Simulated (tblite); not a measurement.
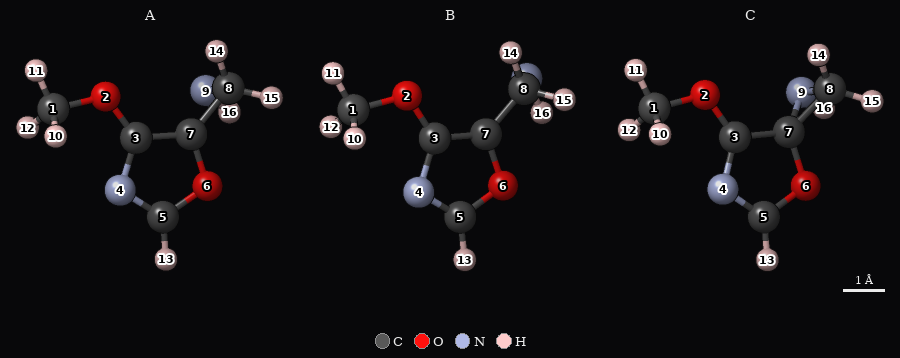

3 geometries from one relaxation of C₅H₇N₂O₂ (multiplicity 2), in shuffled order. Style: ball-and-stick. Shown at a tilt.

All numbers below come from GFN2-xTB geometry optimisation, gas phase (tblite 0.8.0). 

Put them in the order of the run, from the start to the converged end.

Answer. B, A, C. They are steps 0, 70, 171, at +0.932 eV, +0.637 eV relative to the last. The atom that moves furthest after the best rigid fit is N9 (0.83 Å). By element the largest moves are N 0.83 Å, H 0.47 Å, C 0.29 Å, O 0.27 Å. Some distances before and after: C7–N9 2.408 → 1.442 Å, C3–C7 1.390 → 1.480 Å, C3–N4 1.389 → 1.327 Å, O6–C7 1.371 → 1.403 Å. New bonds form, among them: C7–N9 (2.41 → 1.44 Å). Bond angles that change, for instance: C7–C8–N9 109.5° → 58.7°, H14–C8–H15 107.0° → 116.2°, N9–C8–H15 110.9° → 119.8°. Groups turn about C8–N9 by about 45°. Over 171 geometry steps the energy falls by 0.932 eV.

The GFN2-xTB geometry optimisation behind this (16 atoms in its input) needed 1.2 s of wall time on one thread of Arm Neoverse V1, with a peak memory of 0.17 GiB. The host was shared, so the time is rough.
